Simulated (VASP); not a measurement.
# SrO in VASP: how settings move the PBE single point

The PBE single point of SrO built on the rocksalt prototype, under +1.0 % biaxial strain in the (111) plane, free along [111] is repeated with altered inputs. Which of them can be trusted?

The runs shown are made with VASP 6.6.1. PAW datasets, plane waves. The values are computed, spin-unpolarised, and not measurements.

## (1) Starting point

The cell comes from an earlier relaxation with r2SCAN in another program, then strained, with the atoms relaxed again.

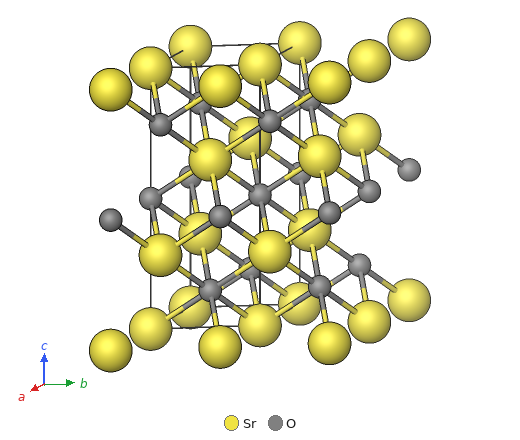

View slightly off an axis; strontium yellow, oxygen grey. 2×2×1 conventional cells are drawn.

Coordinates:

```xyz
2
Lattice="-0.0288 2.5768 2.5768 2.5768 -0.0288 2.5768 2.5768 2.5768 -0.0288" Properties=species:S:1:pos:R:3 pbc="T T T"
Sr    0.0000    0.0000    0.0000
O     2.5624    2.5624    2.5624
```

## (2) Reference

The input, INCAR:

```
ENCUT = 520.000000
SIGMA = 0.020000
EDIFF = 1.00e-07
GGA = PE
PREC = Accurate
IBRION = -1
ISIF = 2
ISMEAR = -1
NBANDS = 15
NELM = 120
NSW = 0
LASPH = .TRUE.
LCHARG = .TRUE.
LELF = .TRUE.
LWAVE = .FALSE.
LREAL = .FALSE.
```

The input, KPOINTS:

```
KPOINTS created by Atomic Simulation Environment
0
Gamma
8 8 8
0 0 0
```

The input, POSCAR:

```
Sr O
 1.0000000000000000
    -0.0288464045000000    2.5768448447000001    2.5768448447000001
     2.5768448447000001   -0.0288464045000000    2.5768448447000001
     2.5768448447000001    2.5768448447000001   -0.0288464045000000
 Sr  O
   1   1
Cartesian
  0.0000000000000000  0.0000000000000000  0.0000000000000000
  2.5624216424499995  2.5624216424499995  2.5624216424499990
```

A file KPOINTS_OPT adds named points for the levels; it doesn't enter the self-consistent loop.

Potentials: the recommended PBE PAW datasets, 16 valence electrons.

Command:

```
> mpirun -np 1 vasp_std
```

The closing lines of the self-consistent loop in OSZICAR:

```text
DAV:  13    -0.120510352614E+02    0.37735E-07   -0.16769E-06  2251   0.114E-02    0.336E-03
DAV:  14    -0.120510351564E+02    0.10506E-06   -0.15488E-07  2562   0.299E-03    0.218E-03
DAV:  15    -0.120510351413E+02    0.15101E-07   -0.89460E-09  1122   0.930E-04
   1 F= -.12051035E+02 E0= -.12051035E+02  d E =-.119087E-10
```

Run time: 29 s. Hardware: 1 MPI rank of Intel Xeon Platinum 8488C, shared host; peak memory 0.19 GiB.

Values of the reference: energy (σ→0) -12.0510 eV, pressure 1.14 GPa, gap on the mesh 3.25 eV.

## (3) Altered input 1

The input, INCAR:

```
ENCUT = 520.000000
SIGMA = 0.020000
GGA = PE
PREC = Accurate
IBRION = -1
ISIF = 2
ISMEAR = -1
NBANDS = 15
NELM = 120
NSW = 0
LASPH = .TRUE.
LCHARG = .FALSE.
LWAVE = .FALSE.
LREAL = .FALSE.
EDIFF = 1e-06
```

KPOINTS is that of step 2.

POSCAR is that of step 2.

Command:

```
> mpirun -np 1 vasp_std
```

Standard output, without the iteration lines:

```text
POSCAR found type information on POSCAR SrO
 POSCAR found :  2 types and       2 ions
 LDA part: xc-table for (Slater+PW92), standard interpolation
 POSCAR, INCAR and KPOINTS ok, starting setup
 FFT: planning ... GRIDC
 FFT: planning ... GRID_SOFT
 FFT: planning ... GRID
 WAVECAR not read
 entering main loop
```

OSZICAR:

```text
N       E                     dE             d eps       ncg     rms          rms(c)
DAV:   1     0.679558830629E+02    0.67956E+02   -0.85067E+03  1950   0.104E+03
DAV:   2    -0.110117009424E+02   -0.78968E+02   -0.72350E+02  2718   0.219E+02
DAV:   3    -0.141847006270E+02   -0.31730E+01   -0.31581E+01  2431   0.399E+01
DAV:   4    -0.142489165397E+02   -0.64216E-01   -0.64207E-01  2537   0.549E+00
DAV:   5    -0.142505804533E+02   -0.16639E-02   -0.16639E-02  2473   0.688E-01    0.158E+01
DAV:   6    -0.122074817901E+02    0.20431E+01   -0.67618E+00  1992   0.193E+01    0.185E+01
DAV:   7    -0.120599668107E+02    0.14751E+00   -0.31369E-01  2314   0.493E+00    0.108E+01
DAV:   8    -0.120491805560E+02    0.10786E-01   -0.12114E-01  2510   0.349E+00    0.390E-01
DAV:   9    -0.120504104417E+02   -0.12299E-02   -0.60463E-03  2450   0.493E-01    0.234E-01
DAV:  10    -0.120508630551E+02   -0.45261E-03   -0.43978E-04  2174   0.198E-01    0.892E-02
DAV:  11    -0.120510166322E+02   -0.15358E-03   -0.15764E-04  2111   0.926E-02    0.277E-02
DAV:  12    -0.120510352992E+02   -0.18667E-04   -0.27996E-05  2104   0.387E-02    0.235E-02
DAV:  13    -0.120510352614E+02    0.37795E-07   -0.16763E-06  2235   0.114E-02
   1 F= -.12051035E+02 E0= -.12051035E+02  d E =-.120018E-10
```

From OUTCAR:

```text
k-points           NKPTS =     65   k-points in BZ     NKDIM =     65   number of bands    NBANDS=     15

   NELECT =      16.0000    total number of electrons

   dimension x,y,z NGX =    28 NGY =   28 NGZ =   28
   dimension x,y,z NGXF=    56 NGYF=   56 NGZF=   56

  energy-cutoff  :      520.00
  volume of cell :       34.80
      direct lattice vectors                 reciprocal lattice vectors
    -0.028846404  2.576844845  2.576844845    -0.190807576  0.192967747  0.192967747
     2.576844845 -0.028846404  2.576844845     0.192967747 -0.190807576  0.192967747
     2.576844845  2.576844845 -0.028846404     0.192967747  0.192967747 -0.190807576

 k-points in reciprocal lattice and weights: KPOINTS created by Atomic Simulation Env
   0.00000000  0.00000000  0.00000000       0.002
   0.12500000  0.00000000  0.00000000       0.012
   0.25000000  0.00000000  0.00000000       0.012
   0.37500000  0.00000000 -0.00000000       0.012
   0.50000000  0.00000000  0.00000000       0.006
   0.12500000  0.12500000  0.00000000       0.012
   0.25000000  0.12500000  0.00000000       0.023
   0.37500000  0.12500000 -0.00000000       0.023
[... 57 more k-points ...]

 E-fermi :   1.9619

 k-point     1 :       0.0000    0.0000    0.0000
  band No.  band energies     occupation
      1     -30.9201      2.00000
      2     -13.5060      2.00000
      3     -12.5833      2.00000
      4     -12.5833      2.00000
      5     -12.5766      2.00000
      6       1.5435      2.00000
      7       1.5435      2.00000
      8       1.5791      2.00000
      9       5.3693      0.00000
     10       7.6419      0.00000
     11       7.6419      0.00000
     12       7.8520      0.00000
     13       9.8300      0.00000
     14       9.8300      0.00000
     15      14.1515      0.00000

 k-point     2 :       0.1250    0.0000    0.0000
  band No.  band energies     occupation
      1     -30.9025      2.00000
      2     -13.8791      2.00000
      3     -12.5932      2.00000
      4     -12.5897      2.00000
      5     -12.2526      2.00000
      6       1.1019      2.00000
      7       1.3533      2.00000
      8       1.3926      2.00000
      9       6.0537      0.00000
     10       7.5317      0.00000
     11       7.9326      0.00000
     12       8.1268      0.00000
     13      10.2198      0.00000
     14      10.2212      0.00000
     15      15.0999      0.00000

 k-point     3 :       0.2500    0.0000    0.0000
  band No.  band energies     occupation
      1     -30.8595      2.00000
      2     -14.4372      2.00000
      3     -12.6193      2.00000
      4     -12.6170      2.00000
      5     -11.7997      2.00000
      6       0.2960      2.00000
      7       0.9419      2.00000
      8       0.9965      2.00000
      9       7.4110      0.00000
     10       7.6330      0.00000
     11       8.7184      0.00000
     12       8.9240      0.00000
     13      11.2013      0.00000
     14      11.2017      0.00000
     15      16.9810      0.00000

[... the tables of k-points 4 to 65 left out ...]

  Total        0.2475944      0.2475944      0.2475944      0.1273728      0.1273728      0.1273728
  in kB       11.4005275     11.4005275     11.4005275      5.8649028      5.8649028      5.8649028
  external PRESSURE =      11.4005275 kB  Pullay stress =       0.0000000 kB

 POSITION                                       TOTAL-FORCE (eV/Angst)
 -----------------------------------------------------------------------------------
      0.00000      0.00000      0.00000         0.000000     -0.000000      0.000000
      2.56242      2.56242      2.56242        -0.000000      0.000000     -0.000000
 -----------------------------------------------------------------------------------
    total drift:                                0.000000      0.000000      0.000000

  FREE ENERGIE OF THE ION-ELECTRON SYSTEM (eV)
  ---------------------------------------------------
  free  energy   TOTEN  =       -12.0510352614 eV

  energy  without entropy=      -12.0510352614  energy(sigma->0) =      -12.05103526
```

Run time: 24 s. Hardware: 1 MPI rank of Intel Xeon Platinum 8488C, shared host; peak memory 0.18 GiB.

Changed: EDIFF = 1e-06. VASP runs to the end. Against the reference the energy moves by less than 0.1 meV/atom.

## (4) Altered input 2

The input, INCAR:

```
ENCUT = 520.000000
SIGMA = 0.020000
EDIFF = 1.00e-07
GGA = PE
PREC = Accurate
IBRION = -1
ISIF = 2
ISMEAR = -1
NBANDS = 15
NSW = 0
LASPH = .TRUE.
LCHARG = .FALSE.
LWAVE = .FALSE.
LREAL = .FALSE.
ALGO = Conjugate
AMIX = 0.2
NELM = 55
```

KPOINTS is that of step 2.

POSCAR is that of step 2.

Command:

```
> mpirun -np 1 vasp_std
```

Standard output, without the iteration lines:

```text
POSCAR found type information on POSCAR SrO
 POSCAR found :  2 types and       2 ions
 LDA part: xc-table for (Slater+PW92), standard interpolation
 POSCAR, INCAR and KPOINTS ok, starting setup
 FFT: planning ... GRIDC
 FFT: planning ... GRID_SOFT
 FFT: planning ... GRID
 WAVECAR not read
 entering main loop
 gam= 0.000 g(H,U,f)=  0.136E+02 0.103E+02 0.689E-10 ort(H,U,f) = 0.000E+00 0.000E+00 0.000E+00
 gam= 0.000 trial= 0.400  step=  0.3927 mean=  0.4000
 gam= 0.035 g(H,U,f)=  0.670E+00 0.165E+00 0.160E-11 ort(H,U,f) =-0.269E+01 0.158E+01 0.125E-10
 gam= 0.035 trial= 0.399  step=  0.9327 mean=  0.3993
 gam= 0.140 g(H,U,f)=  0.816E-01 0.354E-01 0.622E-14 ort(H,U,f) =-0.114E+00 0.109E+00 0.123E-13
 gam= 0.140 trial= 0.453  step=  0.6397 mean=  0.4526
 gam= 0.148 g(H,U,f)=  0.146E-01 0.273E-02 0.825E-14 ort(H,U,f) = 0.119E-01-0.143E-01-0.124E-13
 gam= 0.148 trial= 0.471  step=  0.4621 mean=  0.4713
 gam= 0.057 g(H,U,f)=  0.889E-03 0.103E-03 0.150E-14 ort(H,U,f) = 0.955E-04-0.635E-04 0.221E-14
 gam= 0.057 trial= 0.470  step=  0.8003 mean=  0.4704
 gam= 0.114 g(H,U,f)=  0.995E-04 0.139E-04 0.436E-15 ort(H,U,f) =-0.592E-05 0.471E-05 0.804E-15
 gam= 0.114 trial= 0.503  step=  0.9097 mean=  0.5034
 gam= 0.316 g(H,U,f)=  0.316E-04 0.425E-05 0.566E-16 ort(H,U,f) =-0.840E-05 0.448E-05 0.155E-15
 gam= 0.316 trial= 0.544  step=  0.9002 mean=  0.5440
 gam= 0.400 g(H,U,f)=  0.113E-04 0.308E-05 0.344E-17 ort(H,U,f) =-0.109E-05-0.139E-05 0.168E-16
 gam= 0.400 trial= 0.580  step=  0.6581 mean=  0.5796
 gam= 0.236 g(H,U,f)=  0.311E-05 0.287E-06 0.105E-17 ort(H,U,f) = 0.417E-06-0.907E-06-0.630E-17
 gam= 0.236 trial= 0.587  step=  0.8187 mean=  0.5875
 gam= 0.130 g(H,U,f)=  0.363E-06 0.785E-07 0.125E-17 ort(H,U,f) =-0.394E-06-0.522E-07-0.538E-18
 gam= 0.130 trial= 0.611  step=  0.6430 mean=  0.6106
 gam= 0.199 g(H,U,f)=  0.595E-07 0.282E-07 0.633E-18 ort(H,U,f) = 0.624E-07 0.291E-07 0.833E-18
 gam= 0.199 trial= 0.614  step=  0.6443 mean=  0.6138
 gam= 0.000 g(H,U,f)=  0.125E-07 0.945E-08 0.220E-18 ort(H,U,f) = 0.326E-08 0.197E-07 0.474E-18
 gam= 0.000 trial= 0.617  step=  2.1819 mean=  0.6169
  continued last = 2.082  step=  1.4504 harm=  1.4278 4th-ord=  1.4504
  continued last = 1.388  step=  1.3774 harm=  1.4277 4th-ord=  1.3774
  continued last = 0.925  step=  1.3894 harm=  1.4283 4th-ord=  1.4303 spline=  1.3894
  steps along line     -0.61688E-04   0.61688E-04   0.61688E+00   0.20820E+01   0.13880E+01   0.92533E+00
  energies along line   0.13542E-11  -0.13542E-11  -0.11627E-07  -0.13561E-07  -0.17159E-07  -0.15034E-07
 final diagonalization occupied
```

OSZICAR:

```text
N       E                     dE             d eps       ncg     rms           ort
DAV:   1     0.679558830629E+02    0.67956E+02   -0.96025E+03   975   0.108E+03
DAV:   2    -0.110117009424E+02   -0.78968E+02   -0.72350E+02   975   0.219E+02
DAV:   3    -0.141847006270E+02   -0.31730E+01   -0.31581E+01   975   0.399E+01
DAV:   4    -0.142489165397E+02   -0.64216E-01   -0.64207E-01   975   0.549E+00
DAV:   5    -0.142505804533E+02   -0.16639E-02   -0.16639E-02   975   0.688E-01
SDA:   6    -0.694150487526E+01    0.73091E+01   -0.16639E-02   975   0.239E+02   0.000E+00
CGA:   7    -0.116394500676E+02   -0.46979E+01   -0.46891E+01   975   0.834E+00  -0.112E+01
CGA:   8    -0.120097287783E+02   -0.37028E+00   -0.37093E+00   975   0.117E+00  -0.519E-02
CGA:   9    -0.120466478393E+02   -0.36919E-01   -0.37193E-01   975   0.173E-01  -0.236E-02
CGA:  10    -0.120505660052E+02   -0.39182E-02   -0.39183E-02   975   0.992E-03   0.320E-04
CGA:  11    -0.120509634085E+02   -0.39740E-03   -0.39759E-03   975   0.113E-03  -0.121E-05
CGA:  12    -0.120510141573E+02   -0.50749E-04   -0.51547E-04   975   0.359E-04  -0.392E-05
CGA:  13    -0.120510293153E+02   -0.15158E-04   -0.15600E-04   975   0.144E-04  -0.248E-05
CGA:  14    -0.120510336987E+02   -0.43834E-05   -0.44026E-05   975   0.340E-05  -0.491E-06
CGA:  15    -0.120510349894E+02   -0.12907E-05   -0.13423E-05   975   0.442E-06  -0.446E-06
CGA:  16    -0.120510351143E+02   -0.12484E-06   -0.12335E-06   975   0.877E-07   0.915E-07
SDA:  17    -0.120510351487E+02   -0.34456E-07   -0.34102E-07   975   0.220E-07   0.230E-07
   1 F= -.12051035E+02 E0= -.12051035E+02  d E =-.118534E-10
```

From OUTCAR:

```text
k-points           NKPTS =     65   k-points in BZ     NKDIM =     65   number of bands    NBANDS=     15

   NELECT =      16.0000    total number of electrons

   dimension x,y,z NGX =    28 NGY =   28 NGZ =   28
   dimension x,y,z NGXF=    56 NGYF=   56 NGZF=   56

  energy-cutoff  :      520.00
  volume of cell :       34.80
      direct lattice vectors                 reciprocal lattice vectors
    -0.028846404  2.576844845  2.576844845    -0.190807576  0.192967747  0.192967747
     2.576844845 -0.028846404  2.576844845     0.192967747 -0.190807576  0.192967747
     2.576844845  2.576844845 -0.028846404     0.192967747  0.192967747 -0.190807576

 k-points in reciprocal lattice and weights: KPOINTS created by Atomic Simulation Env
   0.00000000  0.00000000  0.00000000       0.002
   0.12500000  0.00000000  0.00000000       0.012
   0.25000000  0.00000000  0.00000000       0.012
   0.37500000  0.00000000 -0.00000000       0.012
   0.50000000  0.00000000  0.00000000       0.006
   0.12500000  0.12500000  0.00000000       0.012
   0.25000000  0.12500000  0.00000000       0.023
   0.37500000  0.12500000 -0.00000000       0.023
[... 57 more k-points ...]

 E-fermi :   1.9623

 k-point     1 :       0.0000    0.0000    0.0000
  band No.  band energies     occupation
      1     -30.9201      2.00000
      2     -13.5058      2.00000
      3     -12.5833      2.00000
      4     -12.5833      2.00000
      5     -12.5766      2.00000
      6       1.5437      2.00000
      7       1.5437      2.00000
      8       1.5794      2.00000
      9       5.3695      0.00000
     10       7.6419      0.00000
     11       7.6419      0.00000
     12       7.8521      0.00000
     13       9.8300      0.00000
     14       9.8300      0.00000
     15      14.1523      0.00000

 k-point     2 :       0.1250    0.0000    0.0000
  band No.  band energies     occupation
      1     -30.9025      2.00000
      2     -13.8789      2.00000
      3     -12.5932      2.00000
      4     -12.5897      2.00000
      5     -12.2526      2.00000
      6       1.1022      2.00000
      7       1.3535      2.00000
      8       1.3928      2.00000
      9       6.0539      0.00000
     10       7.5318      0.00000
     11       7.9326      0.00000
     12       8.1268      0.00000
     13      10.2198      0.00000
     14      10.2212      0.00000
     15      15.1006      0.00000

 k-point     3 :       0.2500    0.0000    0.0000
  band No.  band energies     occupation
      1     -30.8596      2.00000
      2     -14.4370      2.00000
      3     -12.6193      2.00000
      4     -12.6170      2.00000
      5     -11.7996      2.00000
      6       0.2962      2.00000
      7       0.9421      2.00000
      8       0.9967      2.00000
      9       7.4113      0.00000
     10       7.6332      0.00000
     11       8.7185      0.00000
     12       8.9240      0.00000
     13      11.2013      0.00000
     14      11.2018      0.00000
     15      16.9827      0.00000

[... the tables of k-points 4 to 65 left out ...]

  Total        0.2474523      0.2474523      0.2474523      0.1273666      0.1273666      0.1273666
  in kB       11.3939831     11.3939831     11.3939831      5.8646149      5.8646149      5.8646149
  external PRESSURE =      11.3939831 kB  Pullay stress =       0.0000000 kB

 POSITION                                       TOTAL-FORCE (eV/Angst)
 -----------------------------------------------------------------------------------
      0.00000      0.00000      0.00000        -0.000000     -0.000000      0.000000
      2.56242      2.56242      2.56242         0.000000      0.000000     -0.000000
 -----------------------------------------------------------------------------------
    total drift:                                0.000000      0.000000      0.000000

  FREE ENERGIE OF THE ION-ELECTRON SYSTEM (eV)
  ---------------------------------------------------
  free  energy   TOTEN  =       -12.0510351487 eV

  energy  without entropy=      -12.0510351487  energy(sigma->0) =      -12.05103515
```

It took 27 s on 1 MPI rank of Intel Xeon Platinum 8488C, shared host; peak memory 0.21 GiB.

Changed: ALGO = Conjugate, AMIX = 0.2, NELM = 55. VASP runs to the end. Against the reference the energy moves by less than 0.1 meV/atom. These tags change the road and not the goal, and the results agree.

[end of part 1 of 2]
